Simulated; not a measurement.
## BaCa2PbSe4: complex band structure

Aim: relax a made-up compound, BaCa2PbSe4, and see how good a tunnel barrier it would be. It is built by putting Ba for part of the Ca in the Ca3PbSe4 structure of space group Pmmm, with the volume rescaled by atomic radii. The parent structure comes from the Materials Project.

Main program and level: unnamed code; r2SCAN DFT, plane waves, PAW files, in the first sound run; inputs show where later runs differ.

The structure was built from a prototype and need not be the compound's stable phase.

## 1. Starting point

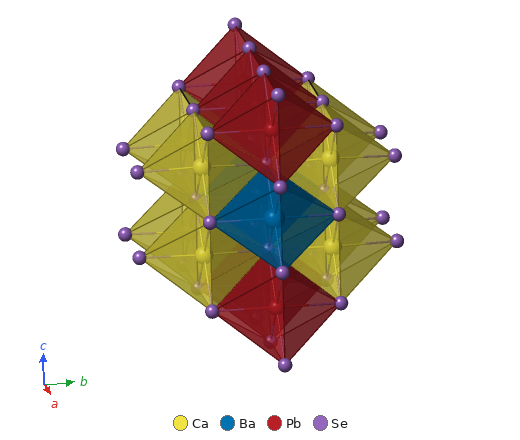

The starting structure, seen slightly off an axis (calcium yellow, barium blue, lead red, selenium purple). 2×1×1 cells are drawn. Some periodic images of atoms are drawn too.

## 2. Cell and atoms at rest

The substituted atoms don't fit the parent's cell, so cell and atoms relax together. A small smearing keeps the run stable in case the gap closes on the way.

input.yaml

```yaml
crystal:
  lattice:
    - [4.3418789678, 0.0, 0.0]
    - [0.0, 6.1639456948, 0.0]
    - [0.0, 0.0, 8.7180662125]
  atoms:
    - { symbol: Ca, position: [0.5, 0.0, 0.25190159] }
    - { symbol: Ba, position: [0.0, 0.5, 0.5] }
    - { symbol: Ca, position: [0.5, 0.0, 0.74809841] }
    - { symbol: Pb, position: [0.0, 0.5, 0.0] }
    - { symbol: Se, position: [0.0, 0.0, 0.5] }
    - { symbol: Se, position: [0.5, 0.5, 0.74031095] }
    - { symbol: Se, position: [0.0, 0.0, 0.0] }
    - { symbol: Se, position: [0.5, 0.5, 0.25968905] }
kpoints:
  mp_grid: { grid: [6, 4, 4] }
scf:
  occupations: { method: gaussian, width: 0.03 }
hamiltonian:
  xc: r2scan
output:
  forces: true
  stress: true
relax:
  f_tol: 0.02
  max_steps: 60
  cell: {}
```

Launch:

```
$ dft run input.yaml --threads 2 --pin off --max-ram 4096MiB --backend cpu --events-out ev --progress --plain --runs-dir out
```

Numbers of over 12 decimals in the logs are rounded to 6 here.

The log of the run:

```text
Engine: dft, aarch64-unknown-linux-gnu
Pseudopotentials: kind: paw
Pseudopotential: Ca, paw, valence charge 10, recommended cutoff 500 eV (meta_gga), Ca.paw
Pseudopotential: Ba, paw, valence charge 10, recommended cutoff 500 eV (meta_gga), Ba.paw
Pseudopotential: Pb, paw, valence charge 14, recommended cutoff 500 eV (meta_gga), Pb.paw
Pseudopotential: Se, paw, valence charge 16, recommended cutoff 500 eV (meta_gga), Se.paw
Functional definition: r2SCAN
  parameter k0 = 0.174
  parameter k1 = 0.065
  parameter a1 = 4.9479
  exchange = r2scan_x(k0 = k0, k1 = k1, a1 = a1)
  correlation = r2scan_c
Crystal: 8 atoms, lattice volume = 233.323 Å³
Basis set: ecut = 500 eV, 5915 PW (Γ), exchange–correlation on 128×180×256 points (64 copies of the dense FFT grid, shifted against one another)
Bands: 65, of which v1, the nominal top of the filled ones, is band 54 counted from 1 (53 counted from 0)
Symmetry: 8 space group operations
Space group: Pmmm (ITA 47), of the structure as read, at distance tolerance 6.2e-5 Å
k-points: 36 of 96
Non-local potential: Ca, projectors of the file, l = 0: 3, l = 1: 2, l = 2: 2
Non-local potential: Ba, projectors of the file, l = 0: 3, l = 1: 2, l = 2: 2, l = 3: 2
Non-local potential: Pb, projectors of the file, l = 0: 2, l = 1: 2, l = 2: 2, l = 3: 2
Non-local potential: Se, projectors of the file, l = 0: 2, l = 1: 2, l = 2: 3, l = 3: 1
PAW form: soft (Blöchl's): semilocal exchange-correlation on the pseudo side does not see the compensation charge
PAW frozen core: Ca, regenerated for the run's functional (the file was generated under x = pbe(κ = 0.804, μ = 0.219515), c = pbe(β = 0.066725))
PAW frozen core: Ba, regenerated for the run's functional (the file was generated under x = pbe(κ = 0.804, μ = 0.219515), c = pbe(β = 0.066725))
PAW frozen core: Pb, regenerated for the run's functional (the file was generated under x = pbe(κ = 0.804, μ = 0.219515), c = pbe(β = 0.066725))
PAW frozen core: Se, regenerated for the run's functional (the file was generated under x = pbe(κ = 0.804, μ = 0.219515), c = pbe(β = 0.066725))
PAW one-centre angular grid: Ca, 302 points (default); XC on 160 Gauss nodes
PAW one-centre angular grid: Ba, 302 points (default); XC on 160 Gauss nodes
PAW one-centre angular grid: Pb, 590 points (default); XC on 160 Gauss nodes
PAW one-centre angular grid: Se, 590 points (default); XC on 160 Gauss nodes
Initial density: superposition of atomic densities (neutral atoms: chi_scale 0, normalization atom), corrected by the library's trained network
Initial wavefunctions: pseudopotential atomic-orbital guess
Functional: x = r2scan, c = r2scan; τ floored in thin density (d = 2e-4 eV/Å³)
SCF iter   1: F=—  HF=-43455.599282 eV  |F-HF|=—  |Δ(HF+E_count)|=         —  Δρ=5.32e-3  dr2=1.07e-1  dr2_τ=3.01e-2  ethr=1.77e-3  ⟨swp⟩=9.9  Hψ=11612  notcnv=0  defer=13
preconditioner: auto → Resta (q_TF=auto, 2.400 Å⁻¹)  ε∞=3.0  [insulator: Δε(μ)=2.213 eV  Ē_g=12.236 eV  σ=0.030 eV  W_gap=1.00  n_scr=56 (ndim 8)  ℏωp=17.2 eV  f_vac=0.011  D(μ)=0.00/eV (n_scr^D=0)  ε∞_Penn≈3.0]
SCF iter   2: F=—  HF=-43455.723711 eV  |F-HF|=—  |Δ(HF+E_count)|=   1.24e-1  Δρ=2.27e-3  dr2=1.73e-2  dr2_τ=8.07e-4  ethr=9.89e-5  ⟨swp⟩=3.1  Hψ=4852  notcnv=0  defer=193
SCF iter   3: F=—  HF=-43455.720886 eV  |F-HF|=—  |Δ(HF+E_count)|=   2.82e-3  Δρ=7.62e-4  dr2=1.70e-3  dr2_τ=8.60e-5  ethr=1.60e-5  ⟨swp⟩=2.4  Hψ=4331  notcnv=0  defer=121
automatic band count: iteration 3 solves 63 bands in place of 65: the levels show a gap, and the empty bands left out lie too high to hold charge; the band table lists the bands solved (type scf.n_extra_bands for more)
SCF iter   4: F=—  HF=-43455.721050 eV  |F-HF|=—  |Δ(HF+E_count)|=   1.64e-4  Δρ=3.20e-4  dr2=1.73e-4  dr2_τ=1.35e-5  ethr=1.58e-6  ⟨swp⟩=2.0  Hψ=4144  notcnv=0  defer=121
SCF iter   5: F=—  HF=-43455.721125 eV  |F-HF|=—  |Δ(HF+E_count)|=   7.53e-5  Δρ=6.07e-5  dr2=1.22e-5  dr2_τ=6.25e-7  ethr=1.60e-7  ⟨swp⟩=2.0  Hψ=4089  notcnv=0  defer=121
SCF iter   6: F=—  HF=-43455.721222 eV  |F-HF|=—  |Δ(HF+E_count)|=   9.65e-5  Δρ=2.05e-5  dr2=9.54e-7  dr2_τ=6.94e-8  ethr=1.13e-8  ⟨swp⟩=2.0  Hψ=4188  notcnv=0  defer=121
SCF iter   7: F=—  HF=-43455.721222 eV  |F-HF|=—  |Δ(HF+E_count)|=   6.81e-7  Δρ=5.76e-6  dr2=1.42e-7  dr2_τ=9.46e-9  ethr=9.26e-11  ⟨swp⟩=5.0  Hψ=10068  notcnv=0
SCF iter   8: F=-43455.721222 eV  HF=-43455.721222 eV  |F-HF|=1.78e-9  |Δ(HF+E_count)|=   4.37e-9  Δρ=1.81e-6  dr2=9.04e-9  dr2_τ=4.37e-10  ethr=9.26e-11  ⟨swp⟩=4.1  Hψ=8179  notcnv=0
SCF 1 converged in 8 iterations: F = -43455.721222 eV  dr2 = 9.04e-9
  greatest PAW one-centre occupation: 1.000 electrons in one spin orbital (limit 2), on the Se atom at site 7 (counted from 0), in its partial waves of l = 2
relax step   1: F+E_penalty+E_count = -43455.72122236 eV  Δ(F+E_penalty+E_count) = +0.000e0 eV  max|allowed force component| = 1.344e0 eV/Å  Δτ_max = 0.0000 Å  P = +1.706 GPa  Ω = 233.323 Å³  (8 SCF iters, dr2 threshold 1.00e-7 eV, accepted)
Crystal: 8 atoms, lattice volume = 239.598 Å³
Basis set: ecut = 500 eV, 6039 PW (Γ), exchange–correlation on 128×180×256 points (64 copies of the dense FFT grid, shifted against one another)
Initial density: handed on by an earlier stage of this run
Initial wavefunctions: those handed on with the density
iter 1 solved again at ethr=1.48e-4 eV; its pass at ethr=3.10e-3 eV (dr2=1.59e-1 eV) is discarded
SCF iter   1: F=—  HF=-43455.800231 eV  |F-HF|=—  |Δ(HF+E_count)|=         —  Δρ=8.18e-3  dr2=1.61e-1  dr2_τ=2.74e-1  ethr=1.48e-4  ⟨swp⟩=2.5  Hψ=11635  notcnv=0
automatic band count: iteration 1 solves 62 bands in place of 65: the levels show a gap, and the empty bands left out lie too high to hold charge; the band table lists the bands solved (type scf.n_extra_bands for more)
preconditioner: auto → Resta (q_TF=auto, 2.389 Å⁻¹)  ε∞=3.1  [insulator: Δε(μ)=2.099 eV  Ē_g=11.787 eV  σ=0.030 eV  W_gap=1.00  n_scr=56 (ndim 8)  ℏωp=17.0 eV  f_vac=0.021  D(μ)=0.00/eV (n_scr^D=0)  ε∞_Penn≈3.1]
SCF iter   2: F=—  HF=-43455.993902 eV  |F-HF|=—  |Δ(HF+E_count)|=   1.94e-1  Δρ=3.93e-3  dr2=2.47e-2  dr2_τ=5.90e-4  ethr=1.48e-4  ⟨swp⟩=3.5  Hψ=3750  notcnv=0
SCF iter   3: F=—  HF=-43455.990366 eV  |F-HF|=—  |Δ(HF+E_count)|=   3.54e-3  Δρ=6.92e-4  dr2=2.38e-3  dr2_τ=4.66e-5  ethr=2.29e-5  ⟨swp⟩=3.1  Hψ=4384  notcnv=0  defer=10
SCF iter   4: F=—  HF=-43455.990637 eV  |F-HF|=—  |Δ(HF+E_count)|=   2.71e-4  Δρ=3.11e-4  dr2=3.27e-4  dr2_τ=5.37e-6  ethr=2.21e-6  ⟨swp⟩=2.2  Hψ=2798  notcnv=0  defer=10
[...]
relax step   2: F+E_penalty+E_count = -43455.99086343 eV  Δ(F+E_penalty+E_count) = -2.696e-1 eV  max|allowed force component| = 2.383e-1 eV/Å  Δτ_max = 0.1952 Å  P = +0.103 GPa  Ω = 239.598 Å³  energy of the carried Pulay correction = -3.027e-4 eV  (7 SCF iters, dr2 threshold 8.00e-7 eV, accepted)
Crystal: 8 atoms, lattice volume = 240.439 Å³
Basis set: ecut = 500 eV, 6055 PW (Γ), exchange–correlation on 128×180×256 points (64 copies of the dense FFT grid, shifted against one another)
iter 1 solved again at ethr=3.54e-5 eV; its pass at ethr=3.10e-3 eV (dr2=3.82e-2 eV) is discarded
SCF iter   1: F=—  HF=-43455.930790 eV  |F-HF|=—  |Δ(HF+E_count)|=         —  Δρ=3.50e-3  dr2=3.78e-2  dr2_τ=5.19e-1  ethr=3.54e-5  ⟨swp⟩=2.8  Hψ=10385  notcnv=0  defer=1
automatic band count: iteration 1 solves 62 bands in place of 65: the levels show a gap, and the empty bands left out lie too high to hold charge; the band table lists the bands solved (type scf.n_extra_bands for more)
preconditioner: auto → Resta (q_TF=auto, 2.388 Å⁻¹)  ε∞=3.1  [insulator: Δε(μ)=2.155 eV  Ē_g=11.762 eV  σ=0.030 eV  W_gap=1.00  n_scr=56 (ndim 8)  ℏωp=16.9 eV  f_vac=0.020  D(μ)=0.00/eV (n_scr^D=0)  ε∞_Penn≈3.1]
SCF iter   2: F=—  HF=-43455.999817 eV  |F-HF|=—  |Δ(HF+E_count)|=   6.90e-2  Δρ=1.52e-3  dr2=5.59e-3  dr2_τ=8.30e-4  ethr=3.50e-5  ⟨swp⟩=3.1  Hψ=3917  notcnv=0  defer=4
SCF iter   3: F=—  HF=-43455.998772 eV  |F-HF|=—  |Δ(HF+E_count)|=   1.05e-3  Δρ=4.53e-4  dr2=3.48e-4  dr2_τ=5.55e-5  ethr=5.18e-6  ⟨swp⟩=2.0  Hψ=3627  notcnv=0  defer=4
SCF iter   4: F=—  HF=-43455.999072 eV  |F-HF|=—  |Δ(HF+E_count)|=   3.01e-4  Δρ=1.39e-4  dr2=4.08e-5  dr2_τ=6.46e-6  ethr=3.22e-7  ⟨swp⟩=2.0  Hψ=3988  notcnv=0  defer=4
SCF iter   5: F=—  HF=-43455.999096 eV  |F-HF|=—  |Δ(HF+E_count)|=   2.33e-5  Δρ=3.76e-5  dr2=3.46e-6  dr2_τ=5.93e-7  ethr=3.77e-8  ⟨swp⟩=2.0  Hψ=3992  notcnv=0  defer=4
SCF iter   6: F=-43455.999097 eV  HF=-43455.999097 eV  |F-HF|=5.36e-7  |Δ(HF+E_count)|=   1.22e-6  Δρ=1.69e-5  dr2=3.79e-7  dr2_τ=6.23e-8  ethr=7.41e-10  ⟨swp⟩=4.3  Hψ=8088  notcnv=0
SCF 3 converged in 6 iterations: F = -43455.999097 eV  dr2 = 3.79e-7
relax step   3: F+E_penalty+E_count = -43455.99909742 eV  Δ(F+E_penalty+E_count) = -8.234e-3 eV  max|allowed force component| = 1.495e-1 eV/Å  Δτ_max = 0.0707 Å  P = -0.021 GPa  Ω = 240.439 Å³  energy of the carried Pulay correction = -3.426e-4 eV  (6 SCF iters, dr2 threshold 8.00e-7 eV, accepted)
[...]
relax step   4: F+E_penalty+E_count = -43456.00349293 eV  Δ(F+E_penalty+E_count) = -4.396e-3 eV  max|allowed force component| = 2.089e-3 eV/Å  Δτ_max = 0.0283 Å  P = -0.016 GPa  Ω = 240.271 Å³  energy of the carried Pulay correction = -3.347e-4 eV  (5 SCF iters, dr2 threshold 8.00e-7 eV, accepted)
Basis set: ecut = 500 eV, 6057 PW (Γ), exchange–correlation on 128×192×288 points (64 copies of the dense FFT grid, shifted against one another)
Initial wavefunctions: pseudopotential atomic-orbital guess (no wavefunctions were taken with the density)
iter 1 solved again at ethr=4.65e-7 eV; its pass at ethr=3.10e-3 eV (dr2=5.02e-4 eV) is discarded
SCF iter   1: F=—  HF=-43456.003599 eV  |F-HF|=—  |Δ(HF+E_count)|=         —  Δρ=8.24e-5  dr2=1.13e-6  dr2_τ=5.81e-7  ethr=4.65e-7  ⟨swp⟩=3.2  Hψ=17317  notcnv=0
preconditioner: auto → Resta (q_TF=auto, 2.388 Å⁻¹)  ε∞=3.0  [insulator: Δε(μ)=2.169 eV  Ē_g=12.038 eV  σ=0.030 eV  W_gap=1.00  n_scr=56 (ndim 8)  ℏωp=16.9 eV  f_vac=0.018  D(μ)=0.00/eV (n_scr^D=0)  ε∞_Penn≈3.0]
SCF iter   2: F=—  HF=-43456.003811 eV  |F-HF|=—  |Δ(HF+E_count)|=   2.12e-4  Δρ=4.17e-5  dr2=2.29e-7  dr2_τ=1.31e-6  ethr=1.05e-9  ⟨swp⟩=2.2  Hψ=4296  notcnv=0
SCF iter   3: F=—  HF=-43456.003838 eV  |F-HF|=—  |Δ(HF+E_count)|=   2.70e-5  Δρ=1.39e-5  dr2=4.67e-8  dr2_τ=1.39e-7  ethr=2.12e-10  ⟨swp⟩=2.0  Hψ=3456  notcnv=0
SCF iter   4: F=—  HF=-43456.003841 eV  |F-HF|=—  |Δ(HF+E_count)|=   3.11e-6  Δρ=1.64e-6  dr2=1.99e-9  dr2_τ=1.70e-9  ethr=4.32e-11  ⟨swp⟩=2.0  Hψ=3564  notcnv=0
SCF iter   5: F=—  HF=-43456.003841 eV  |F-HF|=—  |Δ(HF+E_count)|=   2.86e-8  Δρ=4.45e-7  dr2=9.34e-11  dr2_τ=1.37e-10  ethr=1.84e-12  ⟨swp⟩=2.0  Hψ=4284  notcnv=0
SCF iter   6: F=-43456.003841 eV  HF=-43456.003841 eV  |F-HF|=7.28e-12  |Δ(HF+E_count)|=   3.02e-9  Δρ=6.77e-8  dr2=1.03e-11  dr2_τ=1.55e-12  ethr=1.00e-12  ⟨swp⟩=4.3  Hψ=8325  notcnv=0
SCF 5 converged in 6 iterations: F = -43456.003841 eV  dr2 = 1.03e-11
relax step   5: F+E_penalty+E_count = -43456.00384132 eV  Δ(F+E_penalty+E_count) = -3.484e-4 eV  max|allowed force component| = 2.186e-3 eV/Å  Δτ_max = 0.0000 Å  P = -0.015 GPa  Ω = 240.271 Å³  stress off target by 2.74e-2 GPa  SCF on the basis re-selected at this cell (its energy is not comparable with the rows above)  (6 SCF iters)
basis re-selected at this cell: Δ(F+E_penalty+E_count) = -3.484e-4 eV, ΔP = +0.001 GPa vs the last step (what re-selecting the basis moved, of the pressure what is left beyond the Pulay correction that the steps carried, after the strain that the cell walked since its last selection, with what the two solves' SCF thresholds leave and, on support functions, any second-order correction that the steps lacked; it is no measure of the basis error at this ecutwfc). The dense FFT grid was sized anew with the basis: this SCF ran on 32×48×72 points, the steps before it on 32×45×64, so part of this shift can come from that change (see relax.cell in the input reference). [rest of the remark cut]
SCF converged after 6 iterations
Free energy (F): -43456.003841 eV
Harris-Foulkes:  -43456.003841 eV  (|F-HF|=7.28e-12)
Internal energy: -43456.003841 eV  (E = F + TS)
E sigma→0 (E₀):  -43456.003841 eV
Fermi energy:    8.130645 eV
--- Per-component energies (eV) ---
  E_band       = -2008.944130
  E_kinetic    = 1489.152414
  E_local      = -13410.690494  (includes V_loc(G=0)·N_el)
  E_nonlocal   = -1851.762366
  E_hartree    = 6238.994802
  E_xc         = -1037.461389
  E_vxc        = -1109.789355  (∫ρ·V_xc dr)
  E_paw        = -25108.383393  (= ΣΔE_a)
  E_vpaw       = 334.341999  (= ΣTr[D̂ρ^β])
  E_aug_tail   = -0.000827  (compensation charges beyond the density's cutoff)
  E_vtau       = 61.815106  (kinetic-family band-sum trace: ∫τ·v_τ [+ j·A + Jᵃ·Aᵃ] dr)
  E_ewald      = -9769.388095
  E_core_change = -6.464493  (= ΣΔE_core)
  E_smearing   = -0.000000  (= −TS)
  E_closure    = -0.000000  (closes the sum)
  Σ components = -43456.003841   (vs F -43456.003841, Δ=0.00e0)
--- Forces (eV/Å), atoms counted from 1 ---
  atom   1  Ca     0.00000000     0.00000000     0.00024950
  atom   2  Ba     0.00000000    -0.00000000     0.00000000
  atom   3  Ca     0.00000000    -0.00000000    -0.00024950
  atom   4  Pb     0.00000000     0.00000000     0.00000000
  atom   5  Se    -0.00000000     0.00000000     0.00000000
  atom   6  Se     0.00000000    -0.00000000    -0.00218587
  atom   7  Se    -0.00000000    -0.00000000     0.00000000
  atom   8  Se    -0.00000000     0.00000000     0.00218587
  max |Σ_I F_I| component: 5.05e-29 eV/Å
--- Stress (GPa, compression-positive) ---
       -0.027421      -0.000000       0.000000
       -0.000000       0.006698      -0.000000
        0.000000      -0.000000      -0.024153
  P = ⅓ Tr σ = -0.0150 GPa (-0.150 kbar)
--- Relaxed structure (4 steps of the walk, 4 accepted, 1 SCFs on fresh bases) ---
  F+E_penalty+E_count = -43456.00384132 eV   max|allowed force component| = 2.186e-3 eV/Å   (the final SCF, on the basis selected at the relaxed cell)
  cell:  # Å, volume = 240.2707 Å³
    - [4.386317, 0, -4.671692839639634e-18]
    - [0, 6.226238, 0]
    - [-9.380300050389738e-18, 0, 8.797820]
  atoms:
    - { symbol: Ca, position: [0.5, 0, 0.243930] }
    - { symbol: Ba, position: [0, 0.500000, 0.5] }
    - { symbol: Ca, position: [0.5, 0, 0.756070] }
    - { symbol: Pb, position: [0, 0.500000, -5.9694091568938305e-19] }
    - { symbol: Se, position: [0, 0, 0.5] }
    - { symbol: Se, position: [0.5, 0.500000, 0.761211] }
    - { symbol: Se, position: [0, 0, -5.9694091568938305e-19] }
    - { symbol: Se, position: [0.5, 0.500000, 0.238789] }
```

It took 1.9 min on 2 threads of Arm Neoverse V2, shared host; peak memory 1.3 GiB.

The steps of the relaxation:

```tsv
step	energy less that of the first step (eV)	largest force component (eV/Å)	pressure (GPa)	volume (Å³)
1	0.0000	1.3440	1.71	233.32
2	-0.2696	0.2383	0.10	239.60
3	-0.2779	0.1495	-0.02	240.44
4	-0.2823	0.0021	-0.02	240.27
5*	-0.2826	0.0022	-0.01	240.27
```

Relaxation steps marked * repeat the geometry before them on a plane-wave basis chosen anew for their cell, so energy and pressure can jump there.

Forces are held to the 8 operations that the run works with; a distortion that breaks them can't arise in this run.

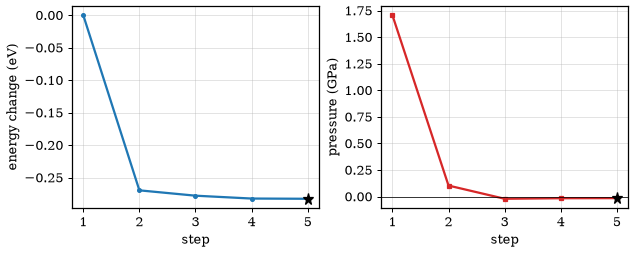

Energy and pressure along the relaxation. Stars mark steps on a basis chosen anew.

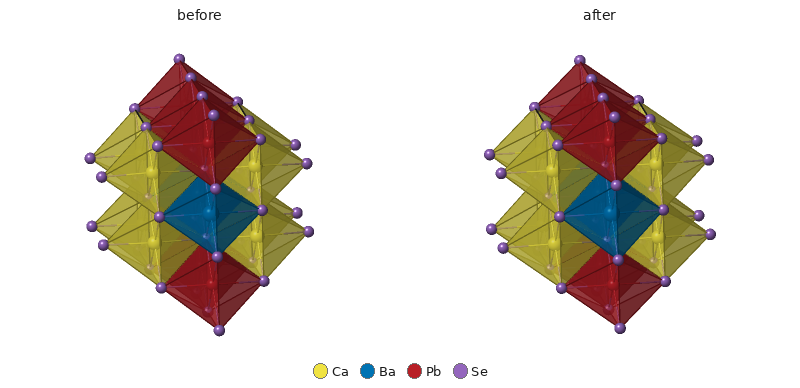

Before and after, at one scale.

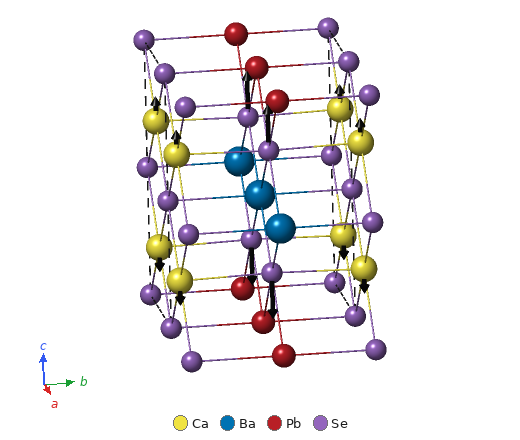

Displacements in the relaxation, exaggerated, measured against the changing cell; the longest in the cell stands for 0.18 Å. 2×1×1 cells are drawn. Some periodic images of atoms are drawn too.

```tsv
conventional cell, symmetrised	before	after	change
a (Å)	4.342	4.386	+1.0 %
b (Å)	6.164	6.226	+1.0 %
c (Å)	8.718	8.798	+0.9 %
volume (Å³/atom)	29.17	30.03	+3.0 %
```

The atoms that moved most (Å, as changes of fractional coordinates times the final cell):

```tsv
atom	dx	dy	dz	length
Se6	0.000	0.000	0.184	0.184
Se8	0.000	0.000	-0.184	0.184
Ca1	0.000	0.000	-0.070	0.070
Ca3	0.000	0.000	0.070	0.070
```

This step gave:

```yaml
free_energy: -43456.0038 eV
fermi_energy: 8.131 eV
pressure: -0.01496 GPa
```

The largest force component on a free atom ends at 0.0022 eV/Å.

[end of part 1 of 3]

[Logs are printed without paths, hosts, clocks, repeated set-up lines and the standing remarks that a program may print on its own settings, such as how far it seeks lower states.]

[Hosts, paths, dates, database ids (printed as entryN), source tags and the programs' standing remarks are cut or masked in the printed files.]
